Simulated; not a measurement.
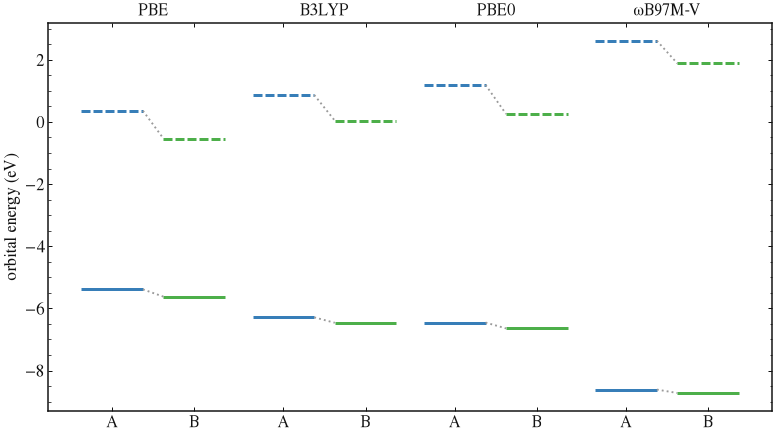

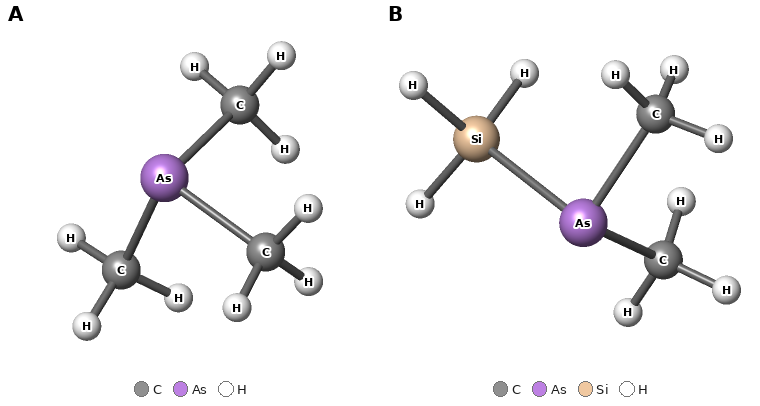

One change: A, C₃H₉As (SMILES C[As](C)C), becomes B, C₂H₉AsSi (SMILES C[As](C)[SiH3]). CH₃ on As is replaced by SiH₃. HOMO (solid) and LUMO (dashed) computed in def2-TZVPP at PBE0-D4/def2-TZVP geometries, both minima by their frequencies, gas phase. Empty levels above zero depend strongly on the basis.

Q: What does the change do to HOMO and LUMO?

A: PBE: the HOMO falls by 0.23 eV, the LUMO falls by 0.90 eV, and the separation goes from 5.75 to 5.09 eV. B3LYP: the HOMO falls by 0.18 eV, the LUMO falls by 0.83 eV, and the separation goes from 7.16 to 6.51 eV. PBE0: the HOMO falls by 0.19 eV, the LUMO falls by 0.94 eV, and the separation goes from 7.65 to 6.90 eV. ωB97M-V: the HOMO falls by 0.11 eV, the LUMO falls by 0.73 eV, and the separation goes from 11.23 to 10.61 eV.

Q: Do the functionals agree on the effect?

A: They agree on the direction for both levels; the HOMO shift lies between −0.23 and −0.11 eV and the LUMO shift between −0.94 and −0.73 eV, while the separations themselves differ by up to 5.5 eV between functionals.
